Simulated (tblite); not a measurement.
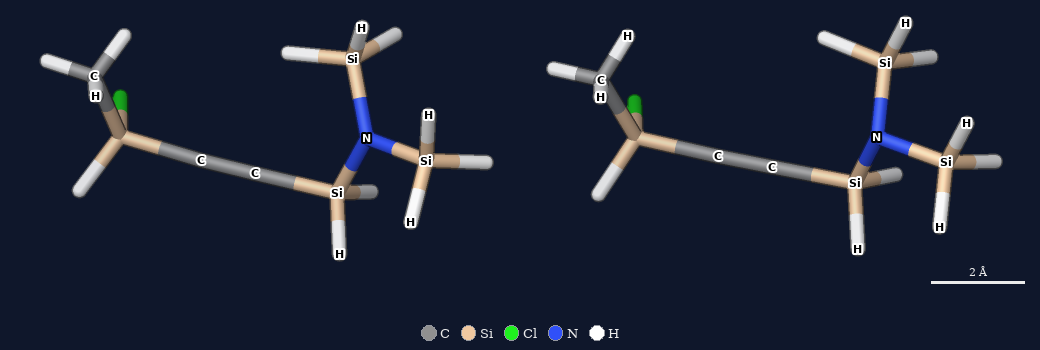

Two geometries of C3H12ClNSi4, drawn at one scale. One is the start of a relaxation, the other its converged end. The picture is a stick view, seen at a tilt.

The calculation used tblite, GFN2-xTB geometry optimisation, gas phase. 

Question: Which of the two is the end point?

Answer: The left one is the relaxed one. The largest move after the best rigid fit is that of an H atom, 0.59 Å. Largest moves by element: H 0.59 Å, N 0.45 Å, C 0.33 Å, Si 0.32 Å, Cl 0.18 Å. Some distances before and after: N–Si 1.683 → 1.745 Å, C–Si 1.847 → 1.899 Å, Cl–Si 2.072 → 2.033 Å, H–Si 1.491 → 1.462 Å. Among the angles between lasting bonds that change: Si–N–Si 109.0° → 119.6°, Si–N–Si 109.2° → 118.9°, Si–N–Si 110.2° → 119.6°. After 106 geometry steps the energy has fallen by 0.669 eV.

The GFN2-xTB geometry optimisation behind this (21 atoms in its input) took 2.5 s on one thread of Arm Neoverse N1, with a peak memory of 0.18 GiB. The host was shared with other jobs.
